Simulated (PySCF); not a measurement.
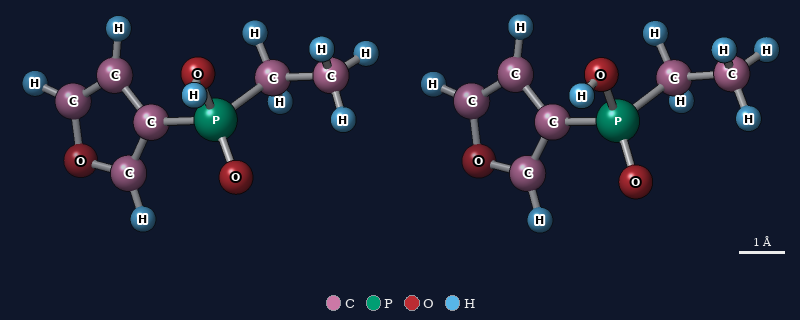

Two geometries of C6H9O3P, drawn at one scale. One is the start of a relaxation, the other its converged end. Style: ball-and-stick. Shown from a free direction.

Method: PySCF, PBE0-D3(BJ)/def2-SVP geometry optimisation, gas phase. 

### Which geometry has the lower energy?

The right one is the relaxed one. The start comes from GFN2-xTB. Its atoms were then displaced at random by about 0.01 Å. The energy falls by 3.87 kcal/mol in 9 geometry steps. The atom that moves furthest after the best rigid fit is an H atom (0.30 Å). By element the largest moves are H 0.30 Å, O 0.18 Å, P 0.06 Å, C 0.06 Å. Among the contacts that change: C–H 1.060 → 1.100 Å, C–P 1.838 → 1.807 Å, C–C 1.409 → 1.437 Å, C–C 1.549 → 1.523 Å. Among the angles between lasting bonds that change: O–P–O 110.5° → 115.0°, O–P–C 116.6° → 112.2°, H–C–H 111.3° → 107.8°. Among other motions, torsion angles change about O–P by about 25°. The run took 5 min on 1 thread of Arm Neoverse N1 (shared host).
